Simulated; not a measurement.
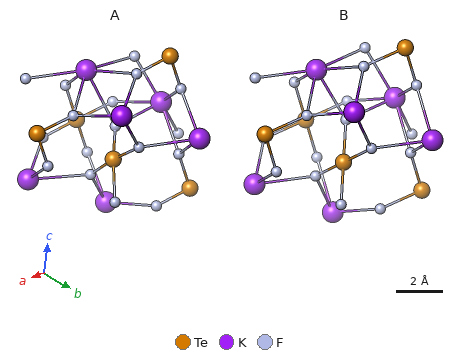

Two geometries of a crystal of KTeF4 (a generated structure, set up in P1), drawn at one scale. One is the start of a relaxation, the other its converged end. The picture is a ball-and-stick view of the atoms within 5.0 Å of the atom that moves most (axes of the cell of the calculation, reduced to other axes), seen slightly off an axis. Lengths and directions refer to the drawn axes.

Theory: DFT, PAW plane waves, r2SCAN. (plane-wave cutoff 500 eV; k-point mesh 4 × 4 × 4; occupations fermi dirac; smearing width 0.1 eV; mesh shifted by (0.5, 0, 0.5); no spin polarisation; cell and atoms relaxed; force threshold 0.03 eV/Å; at most 60 steps)

### Which of the two is the end point?

Structure B is the relaxed one. The start is a swapped structure. The energy falls by 366 meV per atom in 8 accepted moves (10 points after the start). The largest force component goes from 8.5 to 0.00064 eV/Å. The pressure goes from 24.71 to −0.01 GPa. At 2 points the geometry stayed and the basis and grid were re-selected for the new cell (energy shift of 0.9 meV per atom at most each time). The atom that moves furthest relative to the cell is an F atom (0.27 Å roughly along [1 0 1]). By element the largest moves are F 0.27 Å, K 0.22 Å, Te 0.10 Å. The drawn cell changes as follows: a 5.963 → 6.135 Å (+2.9 %), b 5.984 → 6.136 Å (+2.5 %), c 6.868 → 7.338 Å (+6.8 %), α 115.8° → 114.7°, β 115.7° → 114.7°; the volume changes by +15.2 %. Near-neighbour distances that change, for instance: F–Te 1.707 → 2.061 Å, F–K 2.412 → 2.734 Å, F–Te 1.780 → 2.062 Å, F–K 3.002 → 2.734 Å. Bond angles that change, for instance: F–Te–F 165.8° → 180.0°, Te–F–K 112.7° → 124.8°, F–Te–F 99.9° → 90.4°. The space group (tolerance 0.01 Å) goes from P1 (No. 1) to I4/mcm (No. 140).

The run behind this (12 atoms in its input) needed 15 min on 2 threads (processor not recorded). Launch command: `dft run input.yaml --threads 2 --pin off --max-ram 2560MiB --backend cpu --events-out ev --progress --plain --runs-dir out`. The program was a development build.
